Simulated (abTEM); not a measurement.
# Rocking curve of the 001 reflection of MnO₂

MnO₂ in the trigonal space group P3̄m1, a = 2.894 Å and c = 5.313 Å. A beam of 100 keV electrons is tilted in steps through the Bragg condition of 001 (1.0 on the axis, a tilt of 3.48 mrad), in a multislice simulation (abTEM) with the atoms at rest. It is also turned 55 mrad off the zone axis [210], so that at the Bragg condition 72 % or more of the intensity stays in the row of reflections through the direct beam and 001.

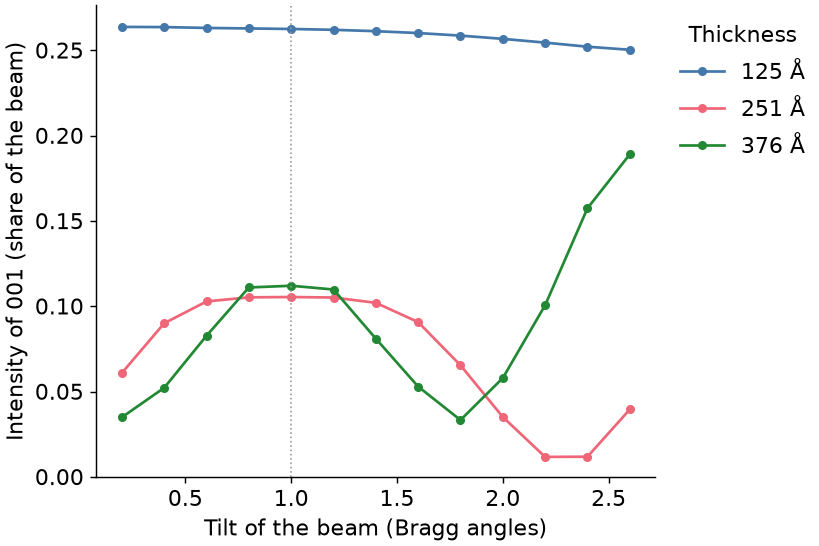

Behind 376 Å the highest value shown is 19 %, at 2.6 Bragg angles. The potential includes the change by bonding. With free atoms alone the curve for 376 Å would differ by up to 15 % of its highest value; such differences let electron diffraction measure bonding. The structure is taken as given: this run doesn't tell whether it is the form that the compound takes at room conditions.

Measured cost: 17 s on 1 thread of Arm Neoverse V2, shared host (abTEM, rocking curves, MnO2).
